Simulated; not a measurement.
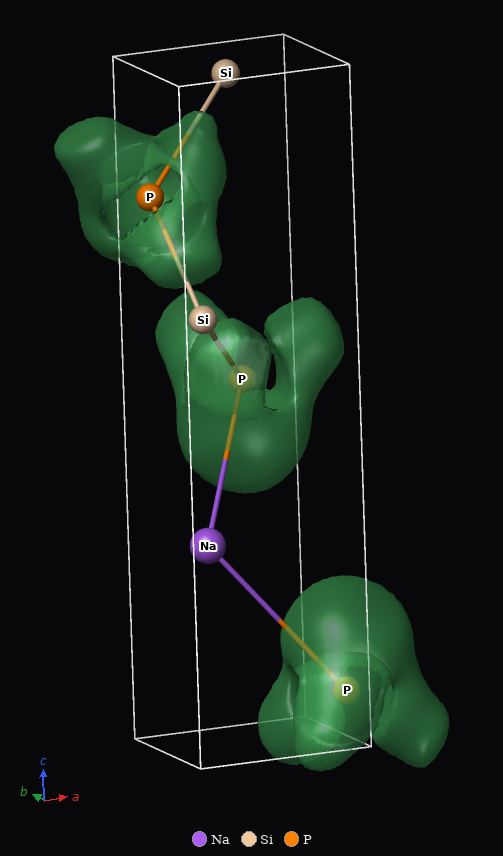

Figure 1: NaSi2P3. Isosurface of the ELF at 0.75 (green), seen slightly off an axis. Only the valence region is drawn (cores and ρ < 0.01 e/Å³ removed). Sticks mark near contacts.

Space group P1; a cell that goes back to a database of computed crystals (as listed there, or changed since), not necessarily the ambient phase; started from the MnCd2Te3-156 prototype, which need not be the ambient phase; changed on purpose from its base cell (shaken).

These are results of an electronic-structure code, DFT, PBEsol, plane waves, PAW, not measurements.

Question: Identify the bonds, lone pairs and shells in this picture.

Answer: The surface consists of three regions on P in which the atom's valence shell and bonds are merged, counted in one cell of 6 atoms. Regions shared between cells count once. Profiles from the grid: Si–P (2.27 Å): the ELF peaks at about 0.90 between the atoms. Na–P (2.97 Å): the ELF peaks at about 0.90 in the valence shell of P, 0.9 Å from its nucleus, and is about 0.50 at the midpoint.

The PBEsol relaxation behind this (6 atoms in its input) needed 2.1 min of wall time on 2 threads of Arm Neoverse V2, with a peak memory of 0.4 GiB. Command: `dft run input.yaml --threads 2 --pin off --max-ram 2211MiB --backend cpu --events-out ev --progress --plain --runs-dir out`. The host was shared, and the program was a development build.
